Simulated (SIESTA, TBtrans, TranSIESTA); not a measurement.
# Green-function transport: 3 layers of Pt in Ir(111), on the host's in-plane sites (relaxed at zero bias, lead layers held), part 2 of 4

Aim: the current through 3 layers of Pt in Ir(111), on the host's in-plane sites (relaxed at zero bias, lead layers held) as the bias grows, with the potential solved under bias. The current runs along the third cell vector; the first and last atoms are layers of the leads.

SIESTA 5.4.2, TranSIESTA 5.4.2 and TBtrans 5.4.2; LDA, numerical atomic orbitals (DZP), PseudoDojo norm-conserving files converted to PSML; Green functions with half-infinite leads (the session's first sound run).

So far. Step 2 (Relaxing the channel): The path lists 3 of the run's 4 geometries; the energy of the last one is missing from the table. From the first geometry to the last the energy changes by -0.0135 eV. Step 3 (Bulk run of the lead): SIESTA lists orbital radii in bohr. The longest on the lead's atoms, 5.78 bohr, is 3.06 Å, so two such orbitals overlap up to 6.12 Å; the nearest atoms of layers two apart are 9.08 Å apart.

### 4. Self-consistent junction, 0 V, case first run

This step: LDA, numerical atomic orbitals (DZP), PseudoDojo norm-conserving files converted to PSML; open system by non-equilibrium Green functions (TranSIESTA 5.4.2).

System of this step: 3 layers of Pt in Ir(111), on the host's in-plane sites as built, then relaxed. The cell holds 15 atoms: 12 Ir and 3 Pt. Cell: a = 2.737 Å, b = 2.737 Å, c = 34.048 Å, α = 90.0°, β = 90.0°, γ = 60.0°. Regions: left electrode layer, 3 atoms (3 Ir); scattering region, 9 atoms (6 Ir and 3 Pt); right electrode layer, 3 atoms (3 Ir). The structure's axis is c.

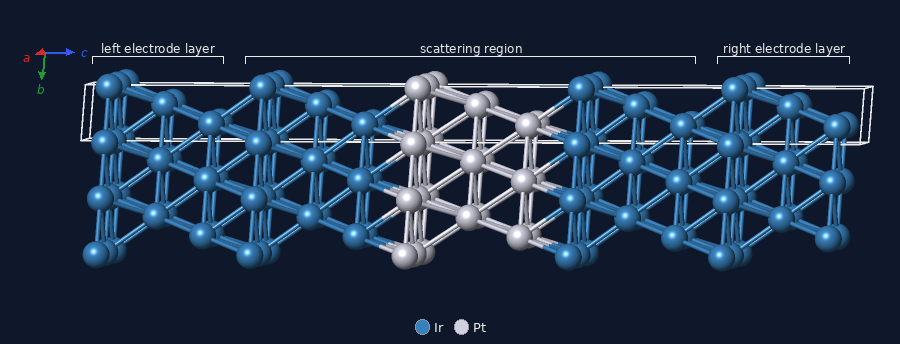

The cell of this step (iridium blue, platinum light grey). 2×3×1 cells are drawn. Some periodic images of atoms are drawn too.

Now the junction itself. A periodic cycle gives a start, then the density is found from Green functions with open boundaries, summed on a complex contour that starts below the deepest valence shell.

The input, DEV.fdf:

```
SystemLabel DEV
NumberOfAtoms 15
NumberOfSpecies 2
%block ChemicalSpeciesLabel
  1 77 Ir
  2 78 Pt
%endblock ChemicalSpeciesLabel
LatticeConstant 1.0 Ang
%block LatticeVectors
  2.736503 0.000000 0.000000
  1.368252 2.369881 0.000000
  0.000000 0.000000 34.048341
%endblock LatticeVectors
AtomicCoordinatesFormat Ang
%block AtomicCoordinatesAndAtomicSpecies
  0.000000 0.000000 1.117173 1
  1.368252 0.789960 3.351518 1
  2.736503 1.579921 5.585864 1
  0.000000 0.000000 7.833848 1
  1.368252 0.789960 10.078796 1
  2.736503 1.579921 12.292516 1
  -0.000000 0.000000 14.608639 2
  1.368252 0.789960 17.024168 2
  2.736503 1.579921 19.439702 2
  0.000000 -0.000000 21.755824 1
  1.368252 0.789960 23.969544 1
  2.736503 1.579921 26.214493 1
  0.000000 0.000000 28.462477 1
  1.368252 0.789960 30.696822 1
  2.736503 1.579921 32.931168 1
%endblock AtomicCoordinatesAndAtomicSpecies
XC.Functional LDA
XC.Authors PW92
PAO.BasisSize DZP
PAO.EnergyShift 0.01 Ry
PAO.SplitNorm 0.15
Mesh.Cutoff 300 Ry
ElectronicTemperature 300 K
Spin non-polarized
MaxSCFIterations 200
SCF.MustConverge true
SCF.DM.Tolerance 0.002
SCF.H.Tolerance 0.03 eV
TS.SCF.DM.Tolerance 0.0001
TS.SCF.H.Tolerance 2.205e-04 Ry
SCF.Mixer.Method Pulay
SCF.Mixer.Weight 0.05
SCF.Mixer.History 10
WriteMullikenPop 1
%block kgrid.MonkhorstPack
  10 0 0 0.0
  0 10 0 0.0
  0 0 2 0.0
%endblock kgrid.MonkhorstPack
%block TS.Elecs
  Left
  Right
%endblock TS.Elecs
%block TS.Elec.Left
  HS ELEC.TSHS
  DM-init bulk
  chemical-potential Left
  semi-inf-direction -A3
  electrode-position 1
  bulk true
  Eta 0.0001 eV
  Out-of-core true
  tbt.Out-of-core false
%endblock TS.Elec.Left
%block TS.Elec.Right
  HS ELEC.TSHS
  DM-init bulk
  chemical-potential Right
  semi-inf-direction +A3
  electrode-position end -1
  bulk true
  Eta 0.0001 eV
  Out-of-core true
  tbt.Out-of-core false
%endblock TS.Elec.Right
%block TS.ChemPots
  Left
  Right
%endblock TS.ChemPots
%block TS.ChemPot.Left
  mu V/2
  contour.eq
    begin
      C-Left
      T-Left
    end
%endblock TS.ChemPot.Left
%block TS.Contour.C-Left
  part circle
  from -120.0 eV + V/2 to -10 kT + V/2
  points 40
  method g-legendre
%endblock TS.Contour.C-Left
%block TS.Contour.T-Left
  part tail
  from prev to inf
  points 10
  method g-fermi
%endblock TS.Contour.T-Left
%block TS.ChemPot.Right
  mu -V/2
  contour.eq
    begin
      C-Right
      T-Right
    end
%endblock TS.ChemPot.Right
%block TS.Contour.C-Right
  part circle
  from -120.0 eV - V/2 to -10 kT - V/2
  points 40
  method g-legendre
%endblock TS.Contour.C-Right
%block TS.Contour.T-Right
  part tail
  from prev to inf
  points 10
  method g-fermi
%endblock TS.Contour.T-Right
TS.Elecs.Neglect.Principal true
TS.Contours.Eq.Pole 2.5 eV
%block TS.Contours.nEq
  neq
%endblock TS.Contours.nEq
%block TS.Contour.nEq.neq
  part line
  from -|V|/2 - 5 kT to |V|/2 + 5 kT
  delta 0.02 eV
  method mid-rule
%endblock TS.Contour.nEq.neq
Diag.ParallelOverK true
SaveElectrostaticPotential true
DM.UseSaveDM true
SolutionMethod transiesta
TS.Voltage 0 eV
TS.SCF.dQ.Converge false
TS.Contours.nEq.Eta 0.005 eV
```

The run is started by

```bash
$ OMP_NUM_THREADS=1 mpirun -n 4 siesta DEV.fdf > main.scf0.out
```

The log of the run:

```text
[set-up: chosen lines alone; mixer, timer, moment and ruler lines and repeats of a warning are left out throughout]
                           *  WELCOME TO SIESTA  *
reinit: Reading from file DEV.fdf
reinit: System Label: DEV
Semicore shell(s) with  8 electrons included in the valence for Ir
Semicore shell(s) with  8 electrons included in the valence for Pt
# WARNING: This information might be incomplete!
siesta: System type = bulk
initatomlists: Number of atoms, orbitals, and projectors:     15   285   480
redata: Spin configuration                          = none
redata: Mesh Cutoff                                 =   300.0000 Ry
redata: Max. number of SCF Iter                     =      200
Total number of electrons:   258.000000
siesta: k-grid: Number of k-points = 116
Electrode: Left has very few k-points in the semi-infinite direction, at least 20 is recommended.
ts: Voltage                                         =    0.0000 Volts
ts: Electronic temperature                          =  300.000000 K
ts: Solution method                                 =    BTD
ts:           >> Electrodes <<
ts: >> Left
ts:   Semi-infinite direction for electrode         = negative wrt. E3
ts:   Chemical shift                                =    0.000000 eV
ts:   Electronic temperature                        =  300.000000 K
ts:   Bulk H, S in electrode region                 =    T
ts: >> Right
ts:   Semi-infinite direction for electrode         = positive wrt. E3
ts:   Chemical shift                                =    0.000000 eV
ts:   Electronic temperature                        =  300.000000 K
ts:   Bulk H, S in electrode region                 =    T
ts:            >> Residual contour <<
ts:    Number of poles                              =   16
ts:          >> Equilibrium contour <<
 Left principal cell is perfect!
 Right principal cell is perfect!
Attempting to read DM, EDM from TSDE file... Failed...
Attempting to read DM from file... Failed...
transiesta: Initialization run using siesta
InitMesh: MESH = 30 x 30 x 360 = 324000
InitMesh: Mesh cutoff (required, used) =   300.000   308.969 Ry
[...]
iscf     Eharris(eV)        E_KS(eV)     FreeEng(eV)     dDmax    Ef(eV) dHmax(eV)
   scf:    1   -47710.745859   -47983.394839   -47983.418134  1.945750  0.872178242.065674
   scf:    2    32034.149559   -22755.620343   -22755.641384  3.545056  6.728365**********
   scf:    3   -53190.042654   -47775.403537   -47775.439154  3.621755  1.003418377.428310
   scf:    4   -48129.474891   -48160.178098   -48160.203677  0.378744  0.795220 22.739988
   scf:    5   -48163.062677   -48161.794491   -48161.820883  0.024326  0.717173 26.032677
   scf:    6   -48035.662713   -48135.384635   -48135.417077  0.703688 -2.484971136.149808
   scf:    7   -48165.081373   -48186.716777   -48186.752969  0.106899 -2.066084 28.133316
   scf:    8   -48173.857694   -48181.485110   -48181.522268  0.021876 -2.031155 53.317306
   scf:    9   -48179.132116   -48180.754118   -48180.790962  0.074334 -2.259895 55.778698
   scf:   10   -48171.229407   -48186.532240   -48186.564789  0.071747 -2.585673 32.525345
   scf:   11   -48185.283499   -48185.933710   -48185.966307  0.005035 -2.609357 35.557482
   scf:   12   -48187.868549   -48189.237296   -48189.272281  0.029200 -2.493931  6.928105
   scf:   13   -48189.367736   -48189.310874   -48189.345745  0.007421 -2.500570  4.575693
   scf:   14   -48189.377745   -48189.348516   -48189.383225  0.006437 -2.506921  2.810331
   scf:   15   -48189.382831   -48189.367720   -48189.402454  0.007701 -2.519148  1.754799
   scf:   16   -48189.383719   -48189.379980   -48189.414686  0.012150 -2.532757  0.151709
   scf:   17   -48189.379357   -48189.379964   -48189.414790  0.002224 -2.540247  0.449035
   scf:   18   -48189.380253   -48189.380648   -48189.415442  0.001091 -2.544022  0.241668
   scf:   19   -48189.380769   -48189.380725   -48189.415531  0.000340 -2.545263  0.207980
   scf:   20   -48189.381239   -48189.380997   -48189.415840  0.001098 -2.550219  0.187126
   scf:   21   -48189.381417   -48189.381215   -48189.416075  0.000939 -2.550725  0.171590
   scf:   22   -48189.381639   -48189.381440   -48189.416330  0.000833 -2.552268  0.112606
   scf:   23   -48189.381790   -48189.381627   -48189.416544  0.000978 -2.552704  0.100202
   scf:   24   -48189.381785   -48189.381737   -48189.416678  0.000830 -2.550336  0.025737
SCF Convergence by DM+H criterion
max |DM_out - DM_in|         :     0.0008295746
max |H_out - H_in|      (eV) :     0.0257367013
SCF cycle converged after 24 iterations
[...]
*  WELCOME TO TRANSIESTA  *
[...]
transiesta: Initializing bulk DM in electrodes.
[...]
transiesta: Charge distribution, target =    258.00000
Total charge                  [Q]  :    257.99305
Device                        [D]  :    155.42969
Left                          [E1] :    50.42541
Left                 / device [C1] :     0.56897
Right                         [E2] :    50.42541
Right                / device [C2] :     0.56897
Other                         [O]  :      0.57459
Excess charge                [dQ]  : -6.95144E-03
[... further lines left out ...]
ts-q:   155.448    50.425     0.559    50.425     0.559 -0.853E-02
ts-scf:    7   -54374.407922   -54374.400700   -54374.400700  0.003908 -2.550336  0.150843
ts-q:   155.443    50.425     0.564    50.425     0.563 -0.506E-02
ts-scf:    8   -54374.623276   -54374.510283   -54374.510283  0.003109 -2.550336  0.235775
ts-q:   155.442    50.425     0.564    50.425     0.564 -0.424E-02
ts-scf:    9   -54374.532315   -54374.520892   -54374.520892  0.000726 -2.550336  0.194915
ts-q:   155.442    50.425     0.566    50.425     0.566 -0.825E-03
ts-scf:   10   -54374.574931   -54374.545889   -54374.545889  0.001421 -2.550336  0.212671
ts-q:   155.442    50.425     0.560    50.425     0.560 -0.132E-01
ts-scf:   11   -54373.838834   -54374.200273   -54374.200273  0.003162 -2.550336  0.116557
ts-q:   155.443    50.425     0.563    50.425     0.563 -0.507E-02
ts-scf:   12   -54374.364726   -54374.278098   -54374.278098  0.002235 -2.550336  0.081947
ts-q:   155.443    50.425     0.563    50.425     0.563 -0.649E-02
ts-scf:   13   -54374.182896   -54374.231335   -54374.231335  0.000526 -2.550336  0.009543
ts-q:   155.443    50.425     0.563    50.425     0.563 -0.653E-02
ts-scf:   14   -54374.220061   -54374.225723   -54374.225723  0.000057 -2.550336  0.007732
ts-q:   155.443    50.425     0.563    50.425     0.563 -0.659E-02
ts-scf:   15   -54374.209789   -54374.217792   -54374.217792  0.000092 -2.550336  0.005242
ts-q:   155.442    50.425     0.563    50.425     0.563 -0.656E-02
ts-scf:   16   -54374.180223   -54374.198990   -54374.198990  0.000312 -2.550336  0.003150
ts-q:   155.442    50.425     0.563    50.425     0.563 -0.657E-02
ts-scf:   17   -54374.202981   -54374.200990   -54374.200990  0.000052 -2.550336  0.006838
ts-q:   155.442    50.425     0.563    50.425     0.563 -0.649E-02
ts-scf:   18   -54374.200914   -54374.200909   -54374.200909  0.000084 -2.550336  0.001767
SCF Convergence by DM+H criterion
max |DM_out - DM_in|         :     0.0000844770
max |H_out - H_in|      (eV) :     0.0017672892
     Q(TS) - Q(dev)          :    -0.0064939369
SCF cycle converged after 18 iterations
[...]
siesta: E_KS(eV) =           -48189.5976
[...]
Max    0.929045    constrained
[...]
Max    0.929045    constrained
[...]
transiesta: Charge distribution, target =    258.00000
Total charge                  [Q]  :    257.99351
Device                        [D]  :    155.44230
Left                          [E1] :    50.42541
Left                 / device [C1] :     0.56290
Right                         [E2] :    50.42541
Right                / device [C2] :     0.56290
Other                         [O]  :      0.57459
Excess charge                [dQ]  : -6.49394E-03
[...]
siesta: Final energy (eV):
siesta:  Band Struct. =   -8562.621275
siesta:       Kinetic =   13516.143391
siesta:       Hartree =    6190.211812
siesta:         Edftu =       0.000000
siesta:       Eso     =       0.000000
siesta:    Ext. field =       0.000000
siesta:         Exch. =   -8145.287891
siesta:         Corr. =    -731.351643
siesta:     Bulk bias =       0.000000
siesta:   Exch.-corr. =   -8876.639534
siesta:  Ion-electron =  -27995.377535
siesta:       Ion-ion =  -31023.935708
siesta:       Ekinion =       0.000000
siesta: D3 dispersion =       0.000000
siesta:         Total =  -48189.597574
ts:         E-dN  =       0.000000
ts:     Band Stru =   -5171.718901
ts:       Kinetic =    8287.783450
ts:      Ion-elec =  -28951.620929
ts:         Total =  -54374.200909
siesta:         Fermi =      -2.550336
siesta: Atomic forces (eV/Ang):
siesta:      1   -0.000000    0.000000    0.008699
siesta:      2   -0.000001    0.000001    0.071129
siesta:      3    0.000001   -0.000001   -0.774081
siesta:      4   -0.000000    0.000000    0.929039
siesta:      5   -0.000001    0.000001    0.074833
siesta:      6    0.000000   -0.000001    0.041072
siesta:      7   -0.000000    0.000000    0.036733
siesta:      8   -0.000000    0.000000    0.000027
siesta:      9   -0.000000   -0.000000   -0.036766
siesta:     10    0.000001   -0.000001   -0.041070
siesta:     11   -0.000001    0.000001   -0.074826
siesta:     12    0.000001   -0.000001   -0.929045
siesta:     13   -0.000000    0.000000    0.774065
siesta:     14   -0.000001    0.000000   -0.071113
siesta:     15    0.000001   -0.000001   -0.008708
siesta: ----------------------------------------
siesta:    Tot   -0.000000   -0.000001   -0.000012
[...]
WARNING: BASIS_ENTHALPY and BASIS_HARRIS_ENTHALPY files are deprecated. They will be removed in future releases.
[...]
Mulliken Atomic Populations:
Atom #   charge [q] valence [e]  Species
     1    -0.000000   17.000000  Ir
     2    -0.000165   17.000165  Ir
     3     0.006012   16.993988  Ir
     4    -0.006609   17.006609  Ir
     5     0.004553   16.995447  Ir
     6     0.104841   16.895159  Ir
     7    -0.100111   18.100111  Pt
     8    -0.010546   18.010546  Pt
     9    -0.100112   18.100112  Pt
    10     0.104840   16.895160  Ir
    11     0.004553   16.995447  Ir
    12    -0.006608   17.006608  Ir
    13     0.006011   16.993989  Ir
    14    -0.000165   17.000165  Ir
    15     0.000000   17.000000  Ir
--------------------
 Total     0.006494
[...]
Job completed
Job completed
```

Elapsed: 3 min, on 4 MPI ranks of Arm Neoverse V1, shared host; peak memory 0.98 GiB.

Numbers from this step:

```
orbitals                         : 285
excess charge of the open region : -0.00649 e
```

The open region is not held to a fixed charge; it ends 0.0065 electron under neutrality, which is small.

### 5. Transmission at zero bias, case first run

This step: LDA, numerical atomic orbitals (DZP), PseudoDojo norm-conserving files converted to PSML; open system by non-equilibrium Green functions (TBtrans 5.4.2).

T(E) comes from the Green function of the saved Hamiltonian with both leads attached, energy by energy.

The input, TBT.fdf:

```
TS.Voltage 0 eV
%block TBT.k
  18 0 0 0.0
  0 18 0 0.0
  0 0 1 0.0
%endblock TBT.k
%block TBT.Contour.line
  from -1.02 eV to 1.02 eV
  delta 0.04 eV
  method mid-rule
%endblock TBT.Contour.line
TBT.T.Bulk true
TBT.DOS.Gf true
TBT.T.Eig 0
TBT.Elecs.Eta 0.0001 eV
%include DEV.fdf
```

The run is started by

```bash
$ OMP_NUM_THREADS=1 mpirun -n 4 tbtrans TBT.fdf > main.tbt0.out
```

The log of the run:

```text
[set-up: chosen lines alone; mixer, timer, moment and ruler lines and repeats of a warning are left out throughout]
                           *  WELCOME TO TBtrans  *
reinit: Reading from file TBT.fdf
reinit: System Label: DEV
tbt: Number of transport k-points = 164
tbt: Electronic temperature (reference)             =  300.0000 K
tbt: No applied bias
tbt:           >> Electrodes <<
tbt: >> Left
tbt:   Chemical shift                               =    0.000000 eV
tbt:   Electronic temperature                       =  300.000000 K
tbt:   Electrode self-energy imaginary Eta          =  0.1000E-03 eV
tbt: >> Right
tbt:   Chemical shift                               =    0.000000 eV
tbt:   Electronic temperature                       =  300.000000 K
tbt:   Electrode self-energy imaginary Eta          =  0.1000E-03 eV
ts:              >> TBtrans contour <<
 Left principal cell is perfect!
 Right principal cell is perfect!
Region (9): [A]-device
  [ 4 -- 12 ]
  [ 1 -- 3 ]
  [ 4 -- 5 ]
  [ 13 -- 15 ]
  [ 11 -- 12 ]
Region (5): [TRI] device region
tbt: [memory] sum of electrode and sparse: 7.859 MB
tbt: Estimated file size of DEV.TBT.nc: 9.199 MB
[...]
Currents (ensure entire Fermi function window):
Left -> Right, V [V] / I [A]:  0.00000     V /  0.00000     A
Left -> Right, V [V] / P [W]:  0.00000     V /  0.00000     W
```

The job ended after 60 s (4 MPI ranks; peak memory 0.19 GiB).

Numbers from this step:

```yaml
transmission_at_the_fermi_level: 0.8903
open_channels_of_the_lead: 1.690
conductance: 0.8678 G₀
conductance_per_area: 1.04e15 S/m²
```

One spin. The transmission by energy, zero at the Fermi level:

| energy (eV) | transmission |
| --- | --- |
| -1.000 | 1.12 |
| -0.880 | 1.13 |
| -0.760 | 1.15 |
| -0.640 | 1.13 |
| -0.520 | 1.05 |
| -0.400 | 0.925 |
| -0.360 | 0.975 |
| -0.280 | 0.928 |
| -0.160 | 0.830 |
| -0.040 | 0.883 |
| 0.000 | 0.890 |
| 0.040 | 0.840 |
| 0.160 | 0.793 |
| 0.280 | 0.672 |
| 0.400 | 0.694 |
| 0.520 | 0.692 |
| 0.640 | 0.678 |
| 0.760 | 0.573 |
| 0.880 | 0.584 |
| 1.000 | 0.577 |

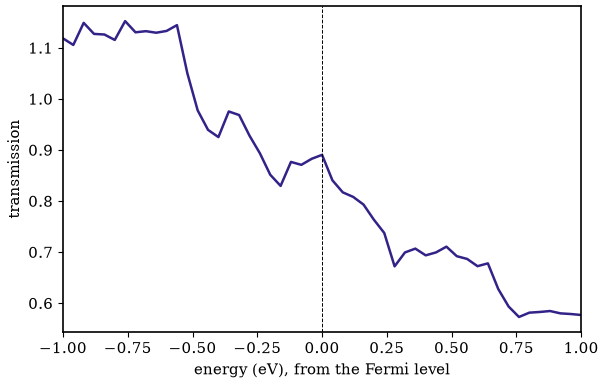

Transmission against energy.

At the mean Fermi level; k in fractions of b1, b2. Transmission by k, the first 40 of 164 rows:

| k1 | k2 | weight | t |
| --- | --- | --- | --- |
| -0.4444 | 2.27e-17 | 0.006173 | 0.9385 |
| -0.3889 | 4.51e-18 | 0.006173 | 0.1245 |
| -0.3333 | 2.59e-17 | 0.006173 | 1.617 |
| -0.2778 | 2.74e-17 | 0.006173 | 1.095 |
| -0.2222 | 1.14e-17 | 0.006173 | 1.061 |
| -0.1667 | 1.29e-17 | 0.006173 | 1.028 |
| -0.1111 | 5.68e-18 | 0.006173 | 1.065 |
| -0.05556 | 2.84e-18 | 0.006173 | 0.6873 |
| 0 | 0 | 0.003086 | 0.1415 |
| 0.5 | -1.35e-18 | 0.003086 | 0.8723 |
| -0.4444 | 0.05556 | 0.006173 | 1.111 |
| -0.3889 | 0.05556 | 0.006173 | 0.6606 |
| -0.3333 | 0.05556 | 0.006173 | 1.57 |
| -0.2778 | 0.05556 | 0.006173 | 1.116 |
| -0.2222 | 0.05556 | 0.006173 | 1.07 |
| -0.1667 | 0.05556 | 0.006173 | 1.022 |
| -0.1111 | 0.05556 | 0.006173 | 1.002 |
| -0.05556 | 0.05556 | 0.006173 | 1.057 |
| 0 | 0.05556 | 0.006173 | 0.6874 |
| 0.05556 | 0.05556 | 0.006173 | 0.6873 |
| 0.1111 | 0.05556 | 0.006173 | 1.057 |
| 0.1667 | 0.05556 | 0.006173 | 1.002 |
| 0.2222 | 0.05556 | 0.006173 | 1.022 |
| 0.2778 | 0.05556 | 0.006173 | 1.07 |
| 0.3333 | 0.05556 | 0.006173 | 1.115 |
| 0.3889 | 0.05556 | 0.006173 | 1.57 |
| 0.4444 | 0.05556 | 0.006173 | 0.6609 |
| 0.5 | 0.05556 | 0.006173 | 1.11 |
| -0.4444 | 0.1111 | 0.006173 | 0.07554 |
| -0.3889 | 0.1111 | 0.006173 | 1.087 |
| -0.3333 | 0.1111 | 0.006173 | 0.9222 |
| -0.2778 | 0.1111 | 0.006173 | 1.117 |
| -0.2222 | 0.1111 | 0.006173 | 0.4797 |
| -0.1667 | 0.1111 | 0.006173 | 1.02 |
| -0.1111 | 0.1111 | 0.006173 | 0.9727 |
| -0.05556 | 0.1111 | 0.006173 | 1.002 |
| 0 | 0.1111 | 0.006173 | 1.065 |
| 0.05556 | 0.1111 | 0.006173 | 1.057 |
| 0.1111 | 0.1111 | 0.006173 | 1.065 |
| 0.1667 | 0.1111 | 0.006173 | 1.002 |

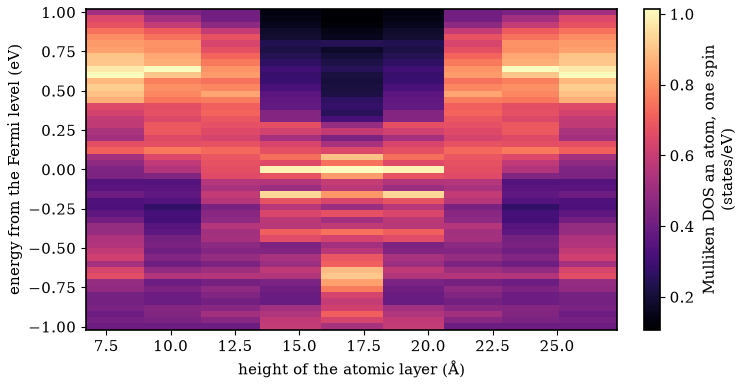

Mulliken DOS an atom, one spin over height of the atomic layer and energy from the Fermi level.

One spin. The open channels of the lead by energy, zero at the Fermi level:

| energy (eV) | open channels of the lead |
| --- | --- |
| -1.000 | 1.50 |
| -0.920 | 1.48 |
| -0.800 | 1.50 |
| -0.720 | 1.54 |
| -0.600 | 1.63 |
| -0.520 | 1.63 |
| -0.400 | 1.52 |
| -0.320 | 1.45 |
| -0.200 | 1.45 |
| -0.120 | 1.52 |
| 0.000 | 1.69 |
| 0.120 | 1.75 |
| 0.200 | 1.78 |
| 0.320 | 1.80 |
| 0.400 | 1.86 |
| 0.480 | 1.99 |
| 0.600 | 1.97 |
| 0.720 | 1.99 |
| 0.800 | 1.76 |
| 0.880 | 1.56 |
| 1.000 | 1.19 |

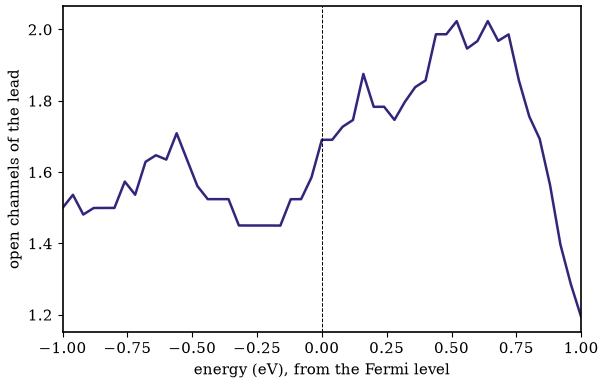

Open channels of the lead, plotted against energy.

One spin; device region. The density of states, device by energy, zero at the Fermi level; read off at these points:

| energy (eV) | density of states, device (states/eV) |
| --- | --- |
| -1.000 | 4.08 |
| -0.840 | 3.82 |
| -0.680 | 5.54 |
| -0.520 | 4.33 |
| -0.400 | 4.90 |
| -0.240 | 3.67 |
| -0.080 | 4.17 |
| 0.000 | 6.31 |
| 0.080 | 6.08 |
| 0.120 | 6.39 |
| 0.240 | 5.59 |
| 0.280 | 5.72 |
| 0.400 | 5.07 |
| 0.480 | 5.99 |
| 0.520 | 5.87 |
| 0.640 | 6.46 |
| 0.680 | 5.80 |
| 0.840 | 4.96 |
| 1.000 | 3.07 |

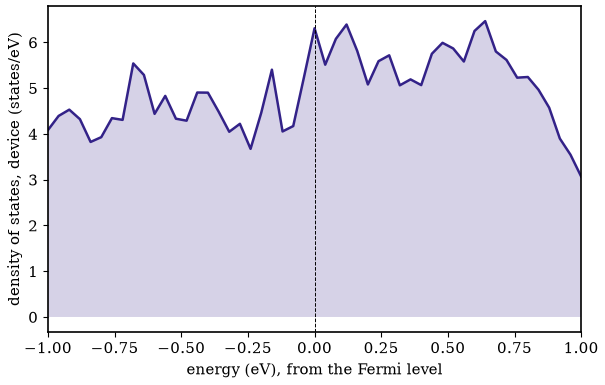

Density of states, device against energy.

The conductance is 0.868 G0. By hand: With G0 = 2e²/h = 77.48 µS, G = 0.868 × 77.48 µS = 67.2 µS, a resistance of 14.9 kΩ a cell. Per area that is a resistance of 9.6e-4 Ω µm², or 0.459 fΩ m² once the contact resistance of the lead's 1.655 channels (thermal mean) is taken off.

[end of part 2 of 4]

[Logs are printed without paths, hosts, clocks, repeated set-up lines and the standing remarks that a program may print on its own settings, such as how far it seeks lower states.]

[Hosts, paths, dates, database ids (printed as entryN), source tags and the programs' standing remarks are cut or masked in the printed files.]

[The hand estimate by Mott's formula is printed only where it lies within 25 % of the full integral.]
